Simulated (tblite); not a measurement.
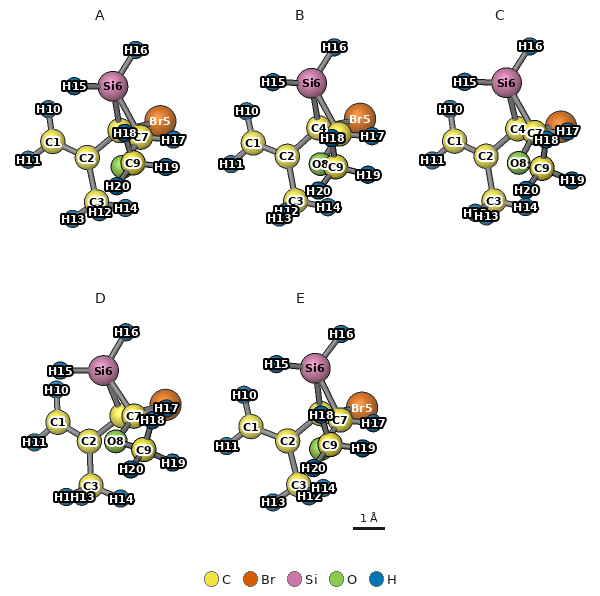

5 geometries from one relaxation of C6H11BrOSi, in shuffled order. A ball-and-stick model, seen from a free direction.

Computed with GFN2-xTB geometry optimisation, gas phase (tblite 0.8.0). 

Order the frames from highest to lowest energy.

D, C, B, A, E. They are steps 0, 28, 59, 76, 141, at +0.854 eV, +0.155 eV, +0.069 eV, +0.025 eV relative to the last. After 141 geometry steps the energy has fallen by 0.854 eV. The atom that moves furthest after the best rigid fit is H12 (1.42 Å). Largest moves by element: H 1.42 Å, C 0.48 Å, O 0.42 Å, Si 0.40 Å, Br 0.30 Å. Among the contacts that change: C3–H12 1.128 → 1.089 Å, Si6–C7 1.872 → 1.907 Å, C7–H17 1.124 → 1.092 Å, C4–C7 1.498 → 1.527 Å. Bond angles that change, for instance: C2–C4–Si6 114.2° → 126.0°, Si6–C7–H17 112.8° → 121.2°, C4–C7–O8 121.8° → 114.3°. Among other motions, torsion angles change about C7–O8 by about 55°, C2–C3 by about 45°. Cost: 5.2 s on 1 thread of Intel(R) Xeon(R) Processor @ 2.50GHz, on a shared host.
